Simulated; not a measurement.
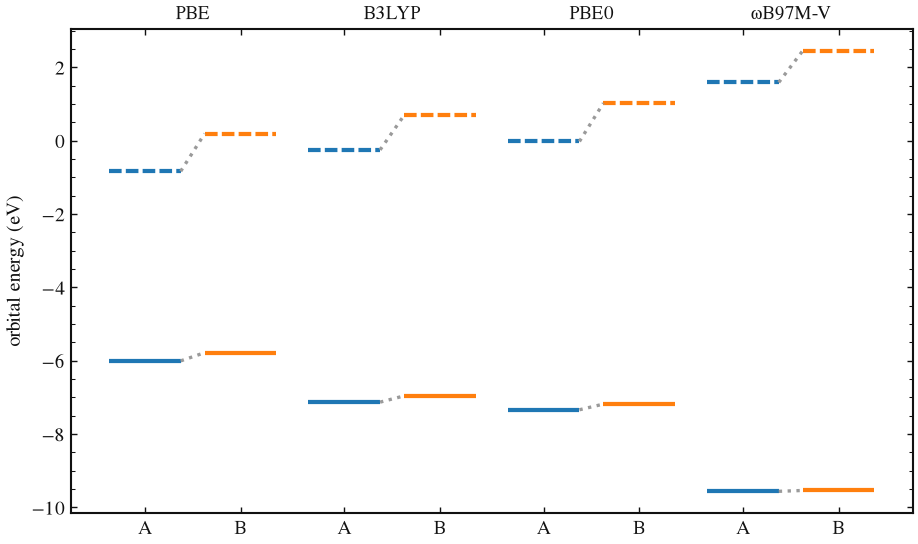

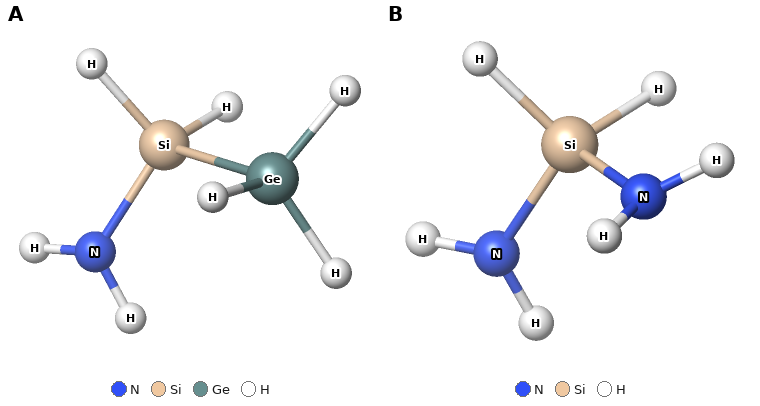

One change: A, GeSiNH₇ (SMILES N[SiH2][GeH3]), becomes B, SiN₂H₆ (SMILES N[SiH2]N). GeH₃ on Si is replaced by NH₂. HOMO (solid) and LUMO (dashed) computed in def2-TZVPP at PBE0-D4/def2-TZVP geometries, both minima by their frequencies, gas phase. Empty levels above zero depend strongly on the basis.

Question: What does the change do to HOMO and LUMO?

Answer: PBE: the HOMO rises by 0.22 eV, the LUMO rises by 1.03 eV, and the separation goes from 5.17 to 5.97 eV. B3LYP: the HOMO rises by 0.17 eV, the LUMO rises by 0.94 eV, and the separation goes from 6.88 to 7.65 eV. PBE0: the HOMO rises by 0.15 eV, the LUMO rises by 1.04 eV, and the separation goes from 7.32 to 8.20 eV. ωB97M-V: the HOMO rises by 0.02 eV, the LUMO rises by 0.86 eV, and the separation goes from 11.15 to 11.99 eV.

Question: Do the functionals agree on the effect?

Answer: They agree on the direction for both levels; the HOMO shift lies between 0.02 and 0.22 eV and the LUMO shift between 0.86 and 1.04 eV, while the separations themselves differ by up to 6.0 eV between functionals.
